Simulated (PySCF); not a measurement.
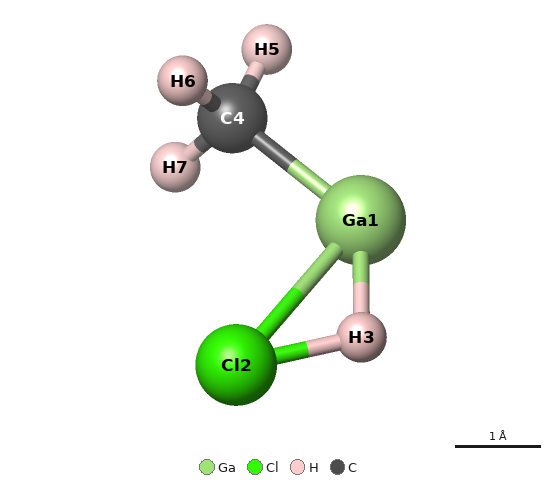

The picture comes from a calculation with PySCF.

The view is orthographic, and the bar gives the scale. Geometry: start.

Write Cartesian coordinates in Å in the frame of the picture: x to the right, y up, z towards the viewer, origin at the mean of the atomic positions.

```xyz
7
CH4ClGa
Ga   1.21  -0.35   0.16
Cl  -0.27  -2.07   1.54
H    1.21  -1.74   1.18
C   -0.32   0.87  -0.61
H    0.09   1.68  -1.22
H   -0.91   1.31   0.20
H   -1.00   0.29  -1.25
```

Cost: the PBE0-D4/def2-SVP run behind this (7 atoms in its input) took 42 s (wall time) on 4 threads of Intel Xeon 6975P-C. The host was shared, so the time is rough.
